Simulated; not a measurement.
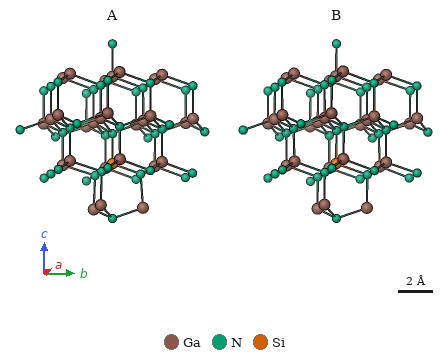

Two geometries of a defect cell of composition Ga₄₇N₄₈Si, drawn at one scale. One is the start of a relaxation, the other its converged end. The picture is a ball-and-stick view of the atoms within 5.8 Å of the atom that moves most (axes of the cell of the calculation (origin shifted)), seen from a free direction.

These are results of an electronic-structure code, DFT, PBEsol, PAW, plane waves, not measurements. (plane-wave cutoff 420 eV; k-point mesh 1 × 1 × 1; mesh shifted by (0.25, 0.25, 0.25); collinear spin; atoms relaxed in a fixed cell; force threshold 0.03 eV/Å; at most 80 steps)

Q: Which one is relaxed?

A: Structure A is the relaxed one. An N atom moves most: 0.18 Å roughly along −c. Largest moves by element: N 0.18 Å, Ga 0.07 Å, Si 0.02 Å. The cell doesn't change. Some distances before and after: N–Si 1.967 → 1.784 Å, N–Si 1.934 → 1.788 Å, Ga–N 1.887 → 2.010 Å, Ga–N 1.908 → 2.009 Å. Among the angles between lasting bonds that change: Ga–N–Ga 111.7° → 105.2°, Ga–N–Ga 111.1° → 105.3°, Ga–N–Ga 111.4° → 105.9°. The energy falls by 2.078 eV per cell of the calculation in 4 geometry steps. The largest force component goes from 2.9 to 0.016 eV/Å. The program noted that the starting moments weren't kept. Cost: 7.2 s on 1 × NVIDIA GB200 with 8 threads of Arm Neoverse-V2, peak memory 2.1 GiB.
